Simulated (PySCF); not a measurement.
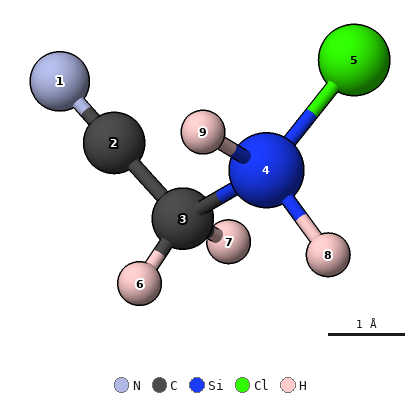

**Figure 1.** The structure (ball-and-stick view, seen at an oblique angle; atoms are numbered from 1 in the order of the input). Bond lengths as drawn: Cl–Si 2.01 Å, C–C 1.43 Å, C–H 1.09 Å, C–N 1.14 Å, C–Si 1.92 Å and H–Si 1.46 Å.

# NMR shielding calculation of C₂H₄ClNSi

The run: NMR shielding calculation of C₂H₄ClNSi. Method and program: GIAO PBE/pcSseg-1 NMR shielding, non-relativistic, gas phase (PySCF 2.14.0).

The geometry comes from this level: GFN2-xTB. It belongs to a series of runs on one base structure; here: PBE/pcSseg-1; grid level 1. Figures and captions count atoms from 1; the log counts them from 0 in places.

**Input file**
```
{"job": {"kind": "nmr", "xc": "PBE", "basis": "pcSseg-1", "pop": false, "grid": 1}, "charge": 0, "multiplicity": 1}
N     -1.510998     2.126945     0.640712
C     -1.207109     1.089083     0.267882
C     -0.799963    -0.205008    -0.186531
Si     1.085118    -0.476171     0.077422
Cl     2.087322     0.810520    -1.091004
H     -1.370261    -0.956653     0.361376
H     -1.054739    -0.293520    -1.245110
H      1.373587    -1.849085    -0.328824
H      1.410604    -0.240117     1.478897
```

The first line tells a small driver script what to run in PySCF; the rest is the geometry in Å.

Run on 1 CPU thread, shared host.

Run as:
```bash
OMP_NUM_THREADS=1 python <driver script> task.json out
```

**Output**
```
final grid: 38096 points
cycle   1  E = -882.4837860699  dE =  4.594e-01  |g| = 5.101e-01  |ddm| = 2.875e+00
cycle   2  E = -882.2152630757  dE =  2.685e-01  |g| = 1.166e+00  |ddm| = 1.747e+00
cycle   3  E = -882.5259510623  dE = -3.107e-01  |g| = 3.268e-01  |ddm| = 1.288e+00
cycle   4  E = -882.5501177857  dE = -2.417e-02  |g| = 3.913e-02  |ddm| = 2.441e-01
cycle   5  E = -882.5504931983  dE = -3.754e-04  |g| = 1.331e-02  |ddm| = 5.739e-02
cycle   6  E = -882.5505394805  dE = -4.628e-05  |g| = 2.875e-03  |ddm| = 1.532e-02
cycle   7  E = -882.5505416733  dE = -2.193e-06  |g| = 7.891e-04  |ddm| = 4.398e-03
cycle   8  E = -882.5505418439  dE = -1.706e-07  |g| = 1.458e-04  |ddm| = 1.108e-03
cycle   9  E = -882.5505418489  dE = -4.966e-09  |g| = 4.843e-05  |ddm| = 1.761e-04
cycle  10  E = -882.5505418494  dE = -5.116e-10  |g| = 1.898e-05  |ddm| = 6.539e-05
converged SCF energy = -882.5505418494

GIAO shielding tensors (ppm)
atom      isotropic    diamagn.    paramagn.     s11        s22        s33       span
  0 N      -30.782     341.470    -372.252   -205.532   -190.642    303.826    509.358
  1 C       66.445     259.436    -192.990    -47.661    -42.104    289.100    336.761
  2 C      176.161     254.956     -78.794    166.699    179.513    182.272     15.572
  3 Si     347.647     878.638    -530.991    301.070    343.053    398.818     97.748
  4 Cl     988.320    1148.352    -160.031    935.952    986.274   1042.735    106.783
  5 H       29.966      29.207       0.760     24.875     28.238     36.785     11.910
  6 H       29.660      29.303       0.357     26.004     27.831     35.144      9.139
  7 H       26.316      27.873      -1.557     22.252     24.730     31.967      9.715
  8 H       26.224      28.255      -2.030     22.326     24.553     31.793      9.468
```

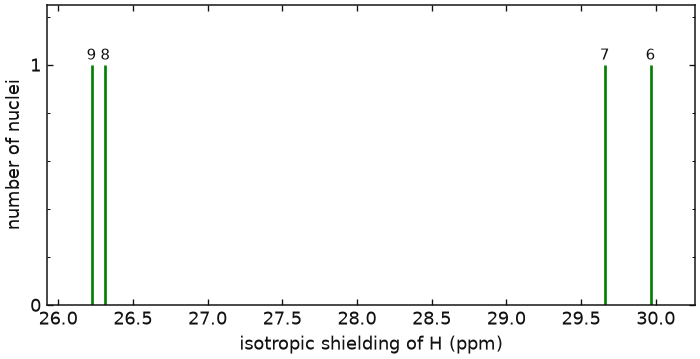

**Figure 2.** Isotropic shieldings of the hydrogen nuclei in this fixed geometry, labelled by atom number; shielding grows to the right, so chemical shift grows to the left. The least shielded is H9 (26.2 ppm), the most shielded H6 (30.0 ppm).

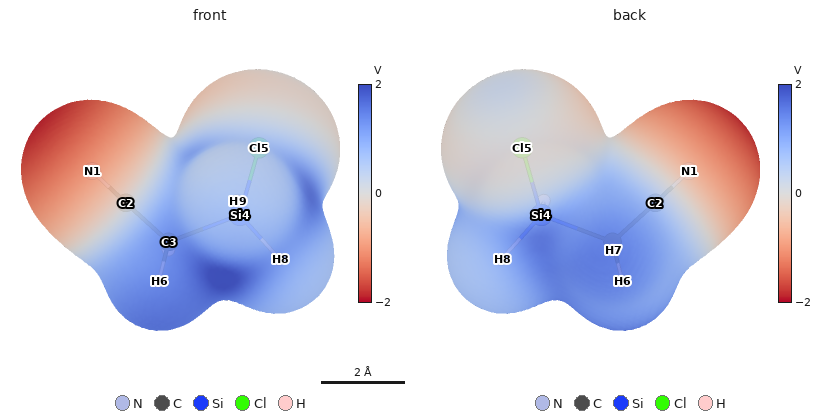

**Figure 3.** The electrostatic potential painted on the density surface at 0.002 e/bohr³, seen at a tilt and from behind; red is negative and blue positive. A positive charge is drawn to the negative regions and a negative charge to the positive ones. Its dipole moment is 4.20 D.

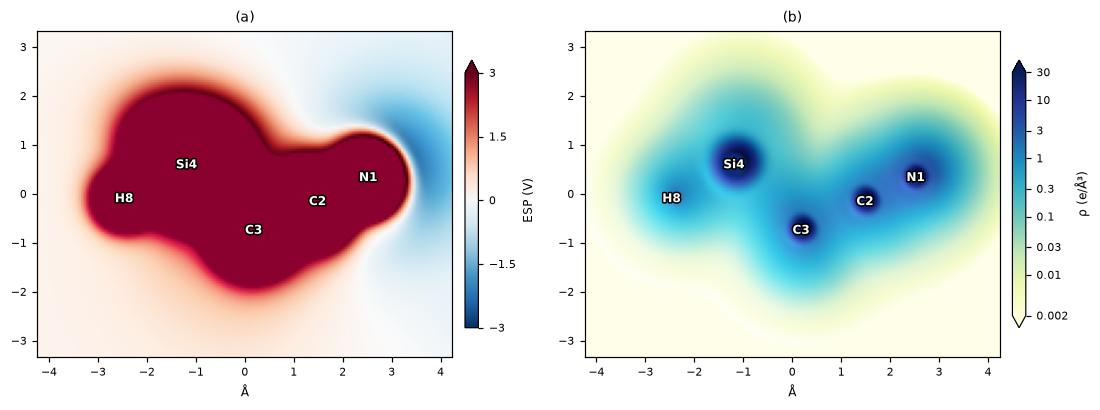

**Figure 4.** (a) electrostatic potential; (b) electron density on the plane of atoms C2, C3 and Si4. C–N (1.14 Å): ρ at the midpoint is about 3.6 e/Å³. C–C (1.43 Å): ρ is about 1.8 e/Å³ halfway. C–Si (1.92 Å): ρ at the midpoint is about 0.87 e/Å³. Si–H (1.46 Å): ρ is about 0.82 e/Å³ halfway.

**Summary**

```json
{"quantity": "outcome", "value": "converged"}
{"quantity": "total energy", "value": "−882.550542 hartree"}
{"quantity": "HOMO", "value": "−7.65 eV"}
{"quantity": "LUMO", "value": "−0.93 eV"}
{"quantity": "dipole moment", "value": "4.20 D"}
{"quantity": "isotropic shielding, N", "value": "−30.8 ppm"}
{"quantity": "isotropic shielding, C", "value": "66.4 to 176.2 ppm"}
{"quantity": "isotropic shielding, Si", "value": "347.6 ppm"}
{"quantity": "isotropic shielding, Cl", "value": "988.3 ppm"}
{"quantity": "isotropic shielding, H", "value": "26.2 to 30.0 ppm"}
{"quantity": "wall time", "value": "11 s"}
{"quantity": "peak memory", "value": "0.46 GiB"}
```

**Remarks**

Settings chosen away from the usual ones: PBE/pcSseg-1; grid level 1.

Hardware: one thread of Arm Neoverse V1. The machine was shared with other jobs.
